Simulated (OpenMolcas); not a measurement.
**How basis sets differ on CH3BO2 (SMILES BC(=O)O)**

The species is CH3BO2 (7 atoms), meant as a singlet with charge 0. SMILES: `BC(=O)O`. Geometry: relaxed at GFN2-xTB. This is one conformer, not always the lowest.

```jsonl
{"atom": "B", "x (Å)": "-0.6173", "y (Å)": "0.9622", "z (Å)": "-0.1777"}
{"atom": "C", "x (Å)": "0.0292", "y (Å)": "-0.4584", "z (Å)": "0.0523"}
{"atom": "O", "x (Å)": "-0.6433", "y (Å)": "-1.4653", "z (Å)": "0.0692"}
{"atom": "O", "x (Å)": "1.3598", "y (Å)": "-0.5078", "z (Å)": "0.2253"}
{"atom": "H", "x (Å)": "-0.7489", "y (Å)": "1.3485", "z (Å)": "-1.2668"}
{"atom": "H", "x (Å)": "-1.0280", "y (Å)": "1.5487", "z (Å)": "0.7395"}
{"atom": "H", "x (Å)": "1.6485", "y (Å)": "-1.4280", "z (Å)": "0.3582"}
```

Each level gives the dipole moment (D). The values are calculated.

```
                                level          kind     program  value (D)  CPU time
                            HF/STO-3G  Hartree–Fock  OpenMolcas       0.85     1.7 s
                             HF/3-21G  Hartree–Fock  OpenMolcas       1.47     1.9 s
                          HF/def2-SVP  Hartree–Fock  OpenMolcas       1.80     4.2 s
HF/6-311+G** (Cholesky decomposition)  Hartree–Fock  OpenMolcas       1.88     6.7 s
```

The values span 0.85 to 1.88 D. Magnitudes only: a small dipole may point the other way at some levels. Sets without polarisation functions give poor dipoles. Times are those of the runs behind each value, whatever else they computed, on shared processors: orders of magnitude only.

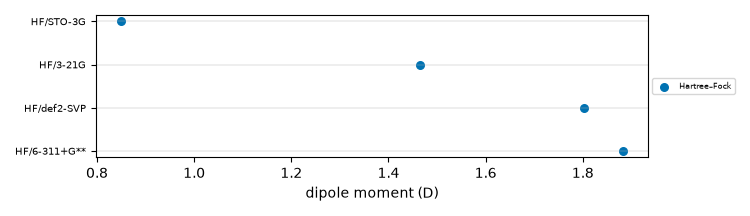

The values of the table, level by level.

Cost: 4 timed runs behind this (inputs of 7 atoms) needed 1.8 to 6.9 s of wall time each, on one thread of Arm Neoverse V2. Launch command of the longest: `pymolcas test.input > test.log`. The hosts were shared, so the times are rough.
